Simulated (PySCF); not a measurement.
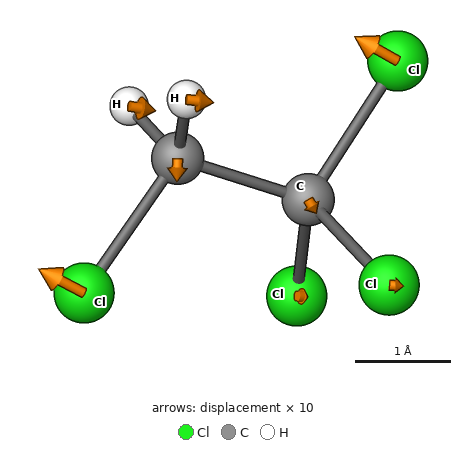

A relaxation of C2H2Cl4. The starting structure is drawn; orange arrows show the displacements, 10 times their true length. The two geometries are superimposed by the best rigid fit.

A ball-and-stick model, seen at a tilt.

The start comes from GFN2-xTB.

Level of theory: PBE0-D3(BJ)/def2-SVP geometry optimisation, gas phase (PySCF). 

Question: What did the optimiser do to the structure, and how much energy did it gain?

Answer: Over 4 geometry steps the energy falls by 0.48 kcal/mol. A Cl atom moves most after the best rigid fit: 0.058 Å. By element the largest moves are Cl 0.058 Å, H 0.032 Å, C 0.026 Å. Among the contacts that change: C–Cl 1.776 → 1.766 Å, C–C 1.516 → 1.524 Å, C–H 1.091 → 1.098 Å. Among the angles between lasting bonds that change: Cl–C–C 110.2° → 113.0°.

Timing: the PBE0-D3(BJ)/def2-SVP geometry optimisation behind this (8 atoms in its input) needed 32 s of wall time on one thread of Intel Xeon Platinum 8488C, with a peak memory of 0.46 GiB. The host was shared with other jobs.
